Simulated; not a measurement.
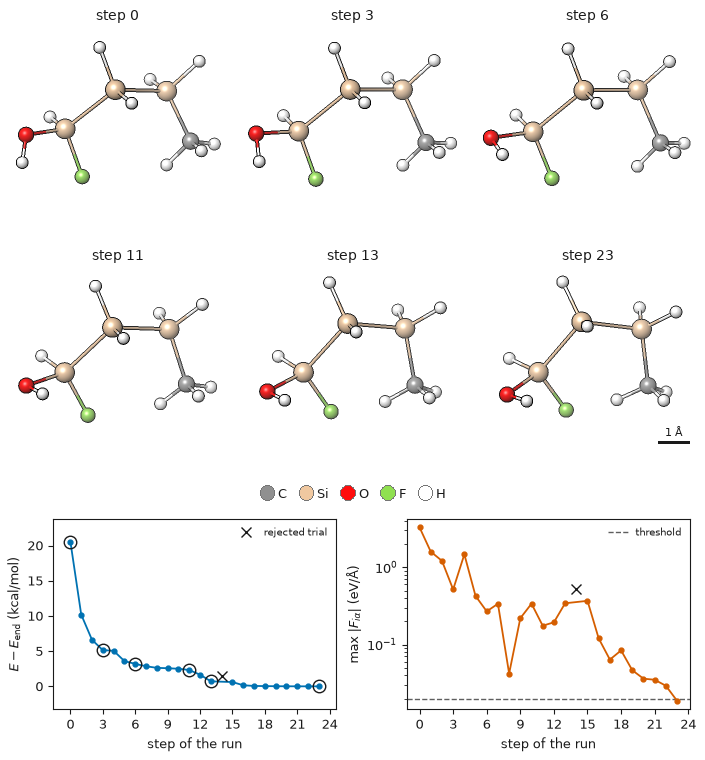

Frames of a relaxation of CH₉FOSi₃, marked on the history of the run. A ball-and-stick model, seen at a tilt.

The run prepares the start of a later molecular dynamics calculation, from a guessed geometry.

Theory: RKS PBE-D4/STO-3G. (no spin polarisation; force threshold 0.02 eV/Å; at most 40 steps)

What happens along the run?

After 22 accepted moves (23 points after the start) the energy has fallen by 20.5 kcal/mol. Largest force component: 3.3 eV/Å at the start, 0.019 eV/Å at the end. The line search rejected the trial step at point 14 of the run, counted from 0. An H atom moves most after the best rigid fit: 1.22 Å. By element the largest moves are H 1.22 Å, F 0.81 Å, O 0.74 Å, C 0.44 Å, Si 0.36 Å. Among the contacts that change: O–Si 1.636 → 1.730 Å, C–Si 1.817 → 1.887 Å, H–Si 1.526 → 1.458 Å, Si–Si 2.224 → 2.285 Å. Among the angles between lasting bonds that change: Si–O–H 115.6° → 103.7°, O–Si–H 108.7° → 102.9°, Si–Si–H 113.9° → 108.6°. Among other motions, groups turn about O–Si by about 65°, Si–Si by about 35°, Si–Si by about 30°. The run took 59 s on 1 thread of Intel(R) Xeon(R) Platinum 8488C (Sapphire Rapids), with other jobs on the host, peak memory 0.16 GiB. From step 0 to 3: O and H atoms move most (0.17 Å), energy −15.4 kcal/mol. From step 3 to 6: an H atom moves most (0.42 Å), energy −1.96 kcal/mol. From step 6 to 11: F and H atoms move most (0.35 Å), energy −0.87 kcal/mol. From step 11 to 13: an H atom moves most (0.39 Å), energy −1.61 kcal/mol. From step 13 to 23: H atoms move most (0.26 Å), energy −0.71 kcal/mol.

```tsv
step	E − E(0), kcal/mol	largest force component, eV/Å	note
0	0.00	3.2771	
1	-10.33	1.5907	
2	-13.92	1.2108	
3	-15.37	0.5160	
4	-15.47	1.4685	
5	-16.93	0.4251	
6	-17.33	0.2685	
7	-17.67	0.3370	
8	-17.89	0.0421	
9	-17.95	0.2191	
10	-18.02	0.3375	
11	-18.20	0.1752	
12	-18.87	0.1938	
13	-19.81	0.3419	
14	-19.00	0.5183	rejected
15	-19.91	0.3676	
16	-20.37	0.1199	
17	-20.46	0.0638	
18	-20.48	0.0839	
19	-20.50	0.0465	
20	-20.51	0.0362	
21	-20.52	0.0350	
22	-20.52	0.0293	
23	-20.52	0.0187
```

Limits of the set-up: STO-3G is a minimal basis, so the numbers are rough.
